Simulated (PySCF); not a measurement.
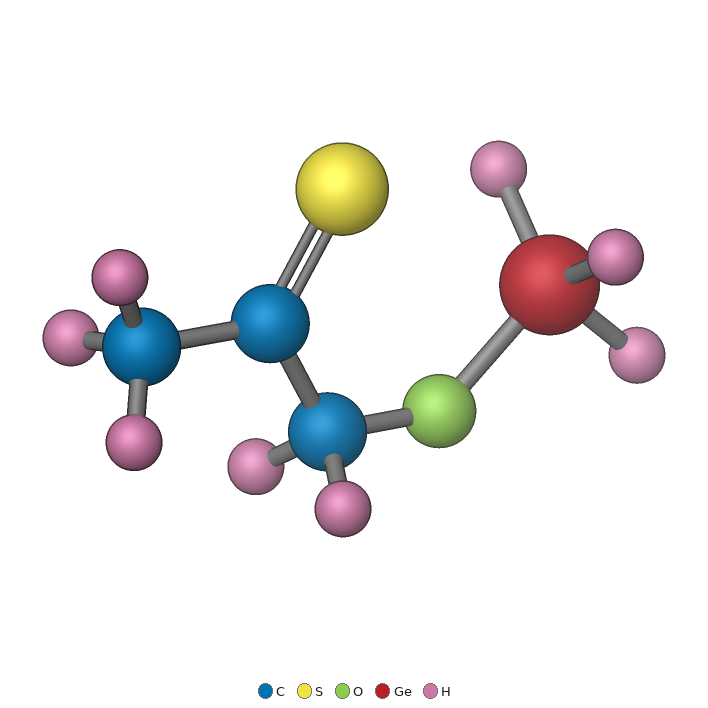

Computed geometry: GFN2-xTB optimisation. No frequency run is at hand to confirm it as a minimum. Level of theory: ωB97X-D/def2-SVPD, gas phase (PySCF 2.14.0). Excitations: vertical, linear response.

What does the calculation give?

The species is C₃H₈GeOS (`CC(=S)C[O][GeH3]`).
- dipole moment: 2.77 D
- HOMO energy (Kohn–Sham orbital): −8.50 eV
- LUMO energy (Kohn–Sham orbital): −0.50 eV
- HOMO–LUMO gap: 8.01 eV
- mean static polarisability: 90.3 bohr³
- lowest vertical singlet excitation: 2.77 eV
- its oscillator strength: 0.000
- brightest of the 8 lowest singlets: 6.04 eV
- its oscillator strength: 0.17

The geometry is semi-empirical. Around Ge such bond lengths and angles can be off by a tenth of an ångström or more and by several degrees, and values that hang on the shape move with them.

The TDDFT wB97X-D/def2-SVPD run behind this (14 atoms in its input) took 92 s (wall time) on one thread of Arm Neoverse N1, with a peak memory of 0.92 GiB. The host was shared with other jobs.
